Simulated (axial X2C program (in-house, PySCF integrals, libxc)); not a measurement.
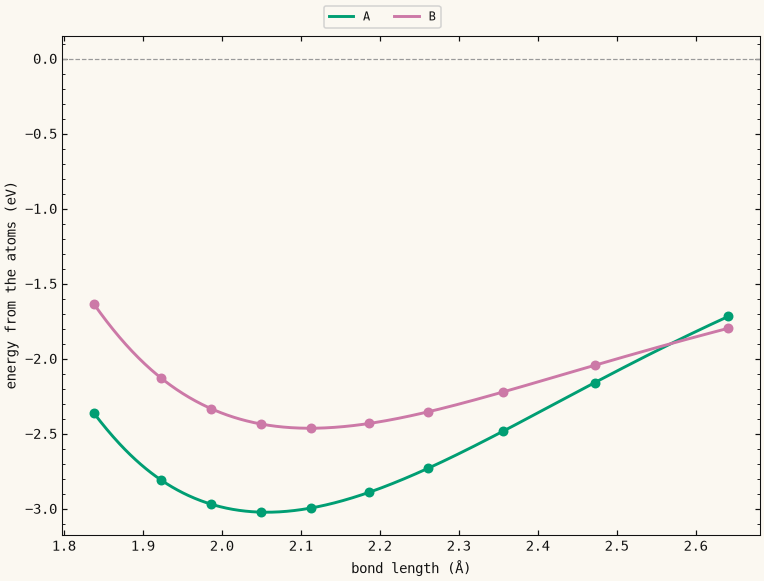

Energy from the atoms of AtB⁺ without and with spin-orbit coupling, each for the lowest determinant of its search; each curve counts from its own atoms. Two-component run: Diatomic molecule, all-electron two-component X2C with atomic mean field, collinear spin, one determinant with the occupation by ω held, energies from the lowest atomic determinants, closed shells restricted. Computed with an in-house axial X2C program; basis dyall-cv3z and dyall-v3z; with the Gaunt term; method B97-3; charged fragment B+; Ω = 1/2. The other run uses one-electron spin-free X2C with complex orbitals, without the two-electron relativistic terms, so the difference isn't spin-orbit coupling alone; electrons beyond closed shells σ↑. Splines pass through the computed points, which are marked.

**The curves are spin-free and two-component. Which is which?**

A: spin-free (−2.37 eV at 1.84 Å); B: two-component (−1.64 eV at 1.84 Å).

Caveats, for all or some of the runs: functional without a current term on a determinant with orbital currents, of the molecule or an atom.

Cost: of two timed runs behind this (inputs of 2 atoms), the shorter took 8.3 s of wall time and the longer 14 s, on one thread of Intel Xeon Platinum 8581C (Emerald Rapids). The hosts were shared with other jobs, which can slow a run.
